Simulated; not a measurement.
**SnO: density, localisation and related maps**

Input

```
crystal:
  lattice:
    - [0.0, 2.5910107872, 2.5369732568]
    - [2.5910107872, 0.0, 2.5369732568]
    - [2.5910107872, 2.5910107872, 0.0]
  atoms:
    - { symbol: Sn, position: [0.0, 0.0, 0.0] }
    - { symbol: O, position: [0.5, 0.5, 0.5] }
kpoints:
  mp_grid: { grid: [8, 8, 8] }
  band_path:
    path:
      - [0.0, 0.0, 0.0]
      - [0.5, 0.0, 0.5]
      - [0.625, 0.25, 0.625]
      - [0.375, 0.375, 0.75]
      - [0.5, 0.5, 0.5]
      - [0.5, 0.25, 0.75]
      - [0.5, 0.425, 0.575]
      - [-0.129232, 0.006185, 0.434814]
      - [0.048665, 0.146484, -0.421224]
    npoints: 1
hamiltonian:
  xc: pbe
scf:
  occupations: { method: fermi_dirac, width: 0.02 }
  n_extra_bands: 4
output:
  forces: true
  stress: true
  eigenvalues: true
  write_density: true
  write_potential: true
  elf: true
  volumetric_format: npy
```

Launched as:

```sh
dft run input.yaml --threads 4 --pin off --max-ram 3686MiB --backend cpu --events-out ev --progress --plain --runs-dir out
```

Below, planes, directions and counts refer to the conventional cell (a = 3.66 Å, b = 3.66 Å, c = 5.07 Å, α = 90.00°, β = 90.00°, γ = 90.00°).

Space group I4/mmm; started from the rocksalt prototype, which need not be the ambient phase; changed on purpose from its base cell (biaxial xy strain +2.1%).

Computed with an electronic-structure code, DFT, PBE, plane waves, PAW.

The density is the valence pseudo-density of a PAW calculation; it isn't the true density close to the nuclei.

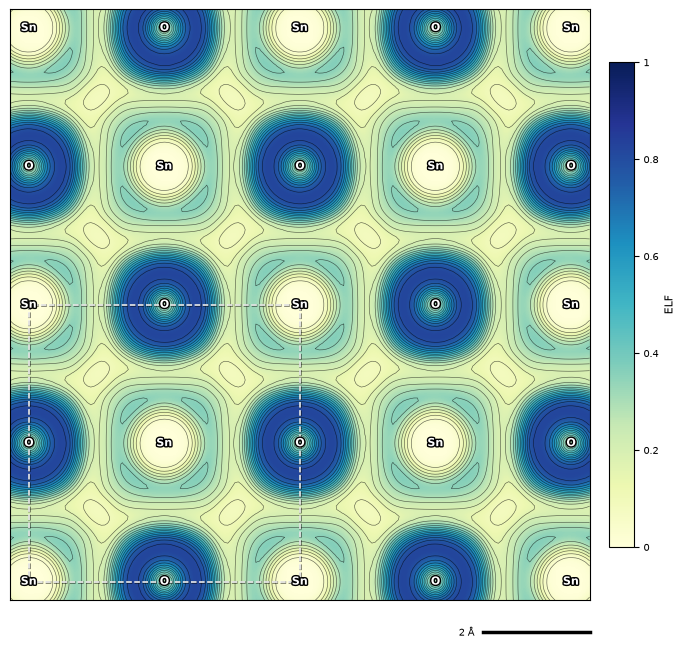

Figure 1. Electron localisation function on the (110) plane of the conventional cell.

> Read the bonding off the picture.

The section cuts through Sn and O sites. Sn–O (2.54 Å): the ELF is about 0.20 at the midpoint: no shared electron pair shows on this line. Sn–O (2.59 Å): the ELF is about 0.20 at the midpoint: no localised pair shows between them.

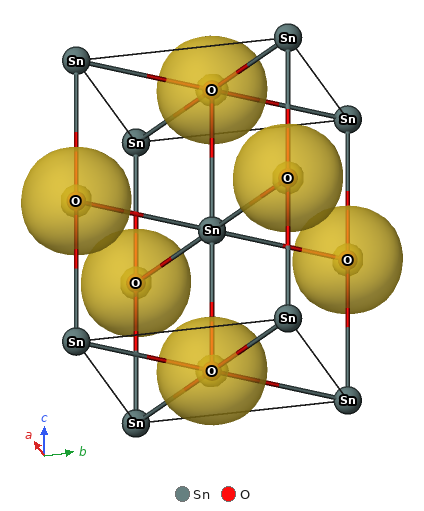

Figure 2. Isosurface of the ELF at 0.6 (yellow), seen at an oblique angle. Core shells and regions of very low density are left out. Sticks mark near contacts.

> Identify the bonds, lone pairs and shells in this picture.

The ELF exceeds this value in two regions wrapped around O (the valence shell of each), counted in one cell of 4 atoms. Regions shared between cells count once.

The PBE single point behind this (2 atoms in its input) took 0.61 s on 4 threads of Arm Neoverse V2. The host was shared with other jobs. The program was a development build.
